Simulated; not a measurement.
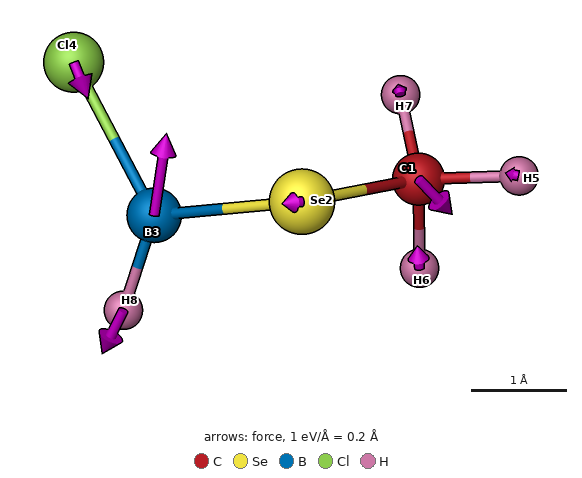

Starting geometry of CH4BClSe (coarse preliminary run) with the computed forces as purple arrows. Style: ball-and-stick. Shown at a tilt.

The start comes from a force field.

The calculation used RKS PBE-D4/def2-SVP. (force threshold 0.03 eV/Å; at most 200 steps)

### What follows when this structure is relaxed?

It isn't relaxed: the largest force vector, on B3, is 4.61 eV/Å. The final displacements have little in common with the starting forces (cosine between the two patterns 0.10). The energy falls by 1.179 eV in 12 geometry steps. The largest force component goes from 3.8 to 0.018 eV/Å. The atom that moves furthest after the best rigid fit is Cl4 (1.52 Å). By element the largest moves are Cl 1.52 Å, H 1.13 Å, Se 0.85 Å, B 0.36 Å, C 0.21 Å. Some distances before and after: B3–Cl4 1.880 → 1.762 Å, Se2–B3 2.023 → 1.919 Å, B3–H8 1.114 → 1.212 Å, C1–Se2 1.904 → 1.974 Å. Bond angles that change, for instance: C1–Se2–B3 91.4° → 99.4°, H5–C1–H6 102.9° → 109.8°, Cl4–B3–H8 123.7° → 119.6°. Among other motions, groups turn about Se2–B3 by about 90°.

Run time: the run behind this (8 atoms in its input) took 15 s of wall time on 4 threads of Arm Neoverse V1. Command: `dft run in.yaml --threads 4 --pin off --events-out ev --progress --plain --max-ram 10444MiB`. The host was shared, and the program was a development build.
